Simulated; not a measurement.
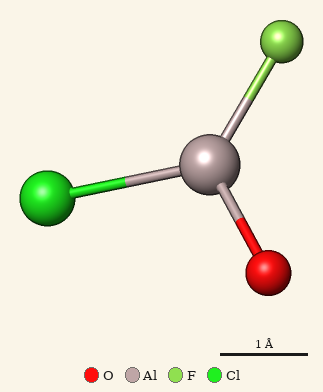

This is the input geometry for a relaxation of AlOClF (multiplicity 2). A ball-and-stick model, seen at a tilt.

The start comes from PBE-D4/def2-SVP.

All numbers below come from an electronic-structure code, UKS PBE0-D4/def2-TZVP.

Input
```yaml
crystal:
  periodic: [false, false, false]
  atoms:
    - {symbol: O, position_ang: [0.992477, 0.623684, 1.306061]}
    - {symbol: Al, position_ang: [0.069354, -0.105276, 0.020891]}
    - {symbol: F, position_ang: [0.275901, -1.710624, -0.366407]}
    - {symbol: Cl, position_ang: [-1.282132, 1.131916, -0.980844]}
basis:
  gaussian: {orbitals: def2-TZVP}
magnetization: {spin_polarized: true, initial_magnetization: 1}
hamiltonian: {xc: pbe0, dispersion: d4}
relax: {f_tol: 0.005, max_steps: 150}
```

Where does the relaxation end?

The largest move after the best rigid fit is that of F3, 0.043 Å. By element the largest moves are F 0.043 Å, O 0.034 Å, Cl 0.018 Å, Al 0.013 Å. Some distances before and after: Al2–F3 1.664 → 1.632 Å, Al2–Cl4 2.088 → 2.063 Å, O1–Al2 1.742 → 1.724 Å. Bond angles that change, for instance: O1–Al2–F3 120.6° → 118.6°. Over 5 geometry steps the energy falls by 2.69 kJ/mol. Largest force component: 0.93 eV/Å at the start, 0.00027 eV/Å at the end. The run took about 70 core-seconds on a shared host.

Final geometry:

```xyz
4

O     0.9933    0.5917    1.2948
Al    0.0619   -0.0952    0.0167
F     0.2781   -1.6712   -0.3489
Cl   -1.2778    1.1143   -0.9828
```
